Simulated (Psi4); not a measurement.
# U-r2SCAN50/2ZaPa-NR (density fitting) run of C3HO (SMILES O=c1[c]c1)

What is the energy change on altering one bond length of C3HO at U-r2SCAN50/2ZaPa-NR (density fitting)? 

The results are computed with Psi4 1.11.

1 further run of the same task is left out (set aside as unsound or not needed).

## Step 1: The structure to begin with

The species is C3HO (5 atoms), meant as a doublet with charge 0. SMILES: `O=c1[c]c1`. Geometry: relaxed at GFN2-xTB.

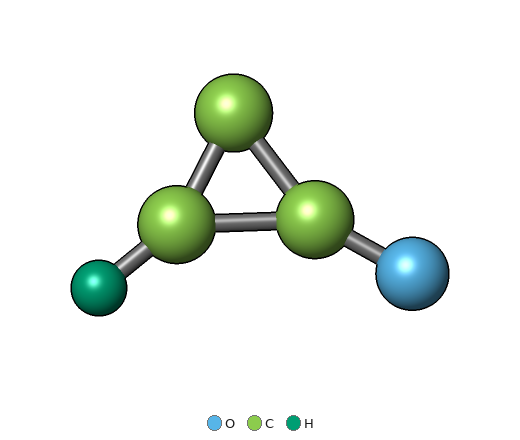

The structure, seen from a chosen angle (oxygen blue, carbon green, hydrogen teal).

## Step 2: Energy and forces at U-r2SCAN50/2ZaPa-NR (density fitting)

The input, c3ho.json:

```json
{
  "schema_name": "qcschema_input",
  "schema_version": 1,
  "molecule": {
    "schema_name": "qcschema_molecule",
    "schema_version": 2,
    "symbols": ["O", "C", "C", "C", "H"],
    "geometry": [-0.49004378, -1.55758786, 3.02688772, -0.16021098, -0.99531875, 0.89193183, 0.21480517, -1.4227748, -1.75194619, 0.17400598, 0.98770315, -0.98129698, 0.26142471, 2.98797826, -1.18555748],
    "molecular_charge": 0,
    "molecular_multiplicity": 2
  },
  "driver": "gradient",
  "model": {
    "method": "r2scan50",
    "basis": "2ZaPa-NR"
  },
  "keywords": {
    "reference": "uks",
    "scf_type": "disk_df"
  }
}
```

On the command line:

```bash
psi4 --qcschema c3ho.json -n 1 --memory 1600MB
```

stdout, cut to the lines that bear on the results:

```text
[...]
  Running in c1 symmetry.
[...]
  Nuclear repulsion =   89.024036299629188
[...]
  Multiplicity = 2
[...]
  Nalpha       = 14
  Nbeta        = 13
[...]
    Number of basis functions: 78
[...]
   @DF-UKS iter   1:  -189.75376251539757   -5.04827e-01   5.90267e-03 ADIIS/DIIS
[...]
   @DF-UKS iter  17:  -189.85389062238224   -2.55795e-12   8.77195e-09 DIIS
[...]
   @S^2 Observed:                7.621046141E-01
[...]
    Orbital Energies [Eh]
    ---------------------
    Alpha Occupied:
       1A    -19.809993     2A    -10.799234     3A    -10.735440
       4A    -10.728250     5A     -1.273841     6A     -1.093979
       7A     -0.737250     8A     -0.651704     9A     -0.596932
      10A     -0.551985    11A     -0.539459    12A     -0.446127
      13A     -0.402219    14A     -0.325462
    Alpha Virtual:
      15A     -0.008771    16A      0.018915    17A      0.052859
      18A      0.056724    19A      0.057667    20A      0.083131
      21A      0.096256    22A      0.109693    23A      0.118963
      24A      0.123392    25A      0.139098    26A      0.143009
[...]
  @DF-UKS Final Energy:  -189.85389062238224
   => Energetics <=
    Nuclear Repulsion Energy =             89.0240362996291879
    One-Electron Energy =                -432.3669552834769547
    Two-Electron Energy =                 166.4418869242128380
    DFT Exchange-Correlation Energy =     -12.9528585627473056
    Empirical Dispersion Energy =           0.0000000000000000
    VV10 Nonlocal Energy =                  0.0000000000000000
    Total Energy =                       -189.8538906223822380
[...]
 Multipole Moments:
 ------------------------------------------------------------------------------------
     Multipole            Electronic (a.u.)      Nuclear  (a.u.)        Total (a.u.)
 ------------------------------------------------------------------------------------
 L = 1.  Multiply by 2.5417464519 to convert [e a0] to [Debye]
 Dipole X            :         -0.0521981            0.1738968            0.1216987
 Dipole Y            :         -0.7801914            1.8458643            1.0656728
 Dipole Z            :          0.2003396           -0.8168033           -0.6164638
 Magnitude           :                                                    1.2371325
[...]
  -Total Gradient:
     Atom            X                  Y                   Z
    ------   -----------------  -----------------  -----------------
       1       -0.001841351408    -0.003006625748     0.012043424884
       2        0.001664488484    -0.003005446640    -0.012271776798
       3       -0.000707847194    -0.014371390788     0.001786176446
       4        0.001682241274     0.031473632284    -0.004518081444
       5       -0.000826119993    -0.010997057220     0.003176070807
[...]
```

The result, in JSON:

```text
{
 "driver": "gradient",
 "model": {
  "method": "r2scan50",
  "basis": "2ZaPa-NR"
 },
 "success": true,
 "return_result": [-0.0018413514079775248, -0.003006625748032926, 0.012043424883507903, 0.0016644884841947802, -0.003005446640358584, -0.012271776798092882, -0.0007078471943546272, -0.01437139078802327, 0.0017861764461233887, 0.0016822412736161455, 0.031473632283633174, -0.004518081444119457, -0.000826119992523874, -0.010997057220327539, 0.003176070807458466],
 "properties": {
  "calcinfo_nbasis": 78,
  "calcinfo_nmo": 78,
  "calcinfo_nalpha": 14,
  "calcinfo_nbeta": 13,
  "calcinfo_natom": 5,
  "nuclear_repulsion_energy": 89.02403629962919,
  "return_energy": -189.85389062238224,
  "return_gradient": [-0.0018413514079775248, -0.003006625748032926, 0.012043424883507903, 0.0016644884841947802, -0.003005446640358584, -0.012271776798092882, -0.0007078471943546272, -0.01437139078802327, 0.0017861764461233887, 0.0016822412736161455, 0.031473632283633174, -0.004518081444119457, -0.000826119992523874, -0.010997057220327539, 0.003176070807458466],
  "scf_one_electron_energy": -432.36695528347695,
  "scf_two_electron_energy": 166.44188692421284,
  "scf_xc_energy": -12.952858562747306,
  "scf_dipole_moment": [0.12169874255573271, 1.0656728438079874, -0.6164637958985679],
  "scf_total_energy": -189.85389062238224,
  "scf_total_gradient": [-0.0018413514079775248, -0.003006625748032926, 0.012043424883507903, 0.0016644884841947802, -0.003005446640358584, -0.012271776798092882, -0.0007078471943546272, -0.01437139078802327, 0.0017861764461233887, 0.0016822412736161455, 0.031473632283633174, -0.004518081444119457, -0.000826119992523874, -0.010997057220327539, 0.003176070807458466],
  "scf_iterations": 17
 }
}
```

Wall time 27 s (1 thread of Intel Xeon Platinum 8259CL at 2.50GHz (Skylake/Cascade Lake), shared host); peak memory 0.83 GiB.

## Step 3: The distorted shape

The input, c3ho.xyz:

```xyz
5
C3HO
O     -0.277823    -1.247626     1.644995
C     -0.103283    -0.950086     0.515225
C      0.095167    -1.176286    -0.883855
C      0.073577     0.099284    -0.476045
H      0.138340     1.581170    -0.627370
```

The input, job.py:

```python
import psi4

psi4.set_memory('1600 MB')
psi4.set_num_threads(1)
psi4.core.set_output_file('psi4.out', False)

with open('c3ho.xyz') as f:
    atoms = ''.join(f.readlines()[2:])
geom = psi4.geometry('0 2\n' + atoms + '')

psi4.set_options({
    'basis': '2ZaPa-NR',
    'reference': 'uks',
    'scf_type': 'disk_df',
})

e_tot, wfn = psi4.gradient("r2scan50", return_wfn=True)
print('gradient / Eh bohr^-1')
print(e_tot.np.round(6))
print(f'energy = {wfn.energy():.10f} Eh')
```

On the command line:

```bash
python job.py
```

psi4.out, cut to the lines that bear on the results:

```text
[...]
  Running in c1 symmetry.
[...]
  Nuclear repulsion =   87.656351440321188
[...]
  Multiplicity = 2
[...]
  Nalpha       = 14
  Nbeta        = 13
[...]
    Number of basis functions: 78
[...]
   @DF-UKS iter   1:  -189.66821243991245   -5.40776e-01   6.17983e-03 DIIS/ADIIS
[...]
   @DF-UKS iter  18:  -189.79475540339868   -7.10543e-12   7.31187e-09 DIIS
[...]
   @S^2 Observed:                7.639148189E-01
[...]
  @DF-UKS Final Energy:  -189.79475540339868
   => Energetics <=
    Nuclear Repulsion Energy =             87.6563514403211883
    One-Electron Energy =                -429.7073871196636219
    Two-Electron Energy =                 165.1465028876737051
    DFT Exchange-Correlation Energy =     -12.8902226117299712
    Empirical Dispersion Energy =           0.0000000000000000
    VV10 Nonlocal Energy =                  0.0000000000000000
    Total Energy =                       -189.7947554033986819
[...]
 Multipole Moments:
 ------------------------------------------------------------------------------------
     Multipole            Electronic (a.u.)      Nuclear  (a.u.)        Total (a.u.)
 ------------------------------------------------------------------------------------
 L = 1.  Multiply by 2.5417464519 to convert [e a0] to [Debye]
 Dipole X            :         -0.0671946            0.1909113            0.1237167
 Dipole Y            :         -1.1342502            2.2351899            1.1009397
 Dipole Z            :          0.2323717           -0.8565602           -0.6241886
 Magnitude           :                                                    1.2716074
[...]
  -Total Gradient:
     Atom            X                  Y                   Z
    ------   -----------------  -----------------  -----------------
       1       -0.002619291082    -0.002593206264     0.017433525813
       2        0.003052396150    -0.006155602788    -0.022373500603
       3       -0.001603350168    -0.017362931179     0.007329298962
       4       -0.002899302986    -0.077663353202     0.005203950610
       5        0.004036597202     0.103959679302    -0.007330008251
[...]
```

The script printed:

```text
gradient / Eh bohr^-1
[[-0.002619 -0.002593  0.017434]
 [ 0.003052 -0.006156 -0.022374]
 [-0.001603 -0.017363  0.007329]
 [-0.002899 -0.077663  0.005204]
 [ 0.004037  0.10396  -0.00733 ]]
energy = -189.7947554034 Eh
```

It took 27 s on 1 thread of Intel Xeon Platinum 8259CL at 2.50GHz (Skylake/Cascade Lake), shared host; peak memory 0.83 GiB.

## Step 4: What came out

At U-r2SCAN50/2ZaPa-NR (density fitting):

| quantity | value |
| --- | --- |
| first shape: total energy | -189.85389 Eh |
| first shape: dipole moment | 3.14 D |
| first shape: HOMO energy (highest over α and β) | -8.86 eV |
| first shape: LUMO energy (lowest over α and β) | -2.63 eV |
| first shape: ⟨S²⟩ | 0.762 |
| first shape: largest force on an atom | 1.637 eV/Å |
| distorted shape: total energy | -189.79476 Eh |
| distorted shape: dipole moment | 3.23 D |
| distorted shape: HOMO energy (highest over α and β) | -8.79 eV |
| distorted shape: LUMO energy (lowest over α and β) | -2.84 eV |
| distorted shape: ⟨S²⟩ | 0.764 |
| distorted shape: largest force on an atom | 5.363 eV/Å |
| energy change with the C4–H5 bond stretched from 1.065 to 1.491 Å | 1.609 eV |

**Reading.** With the C4–H5 bond stretched from 1.065 to 1.491 Å the energy rises by 1.61 eV (37 kcal/mol). The first shape isn't relaxed at this level, so the change isn't measured from a minimum. The largest force (first shape) is 1.64 eV/Å: the shape isn't a stationary point for this species at this level.
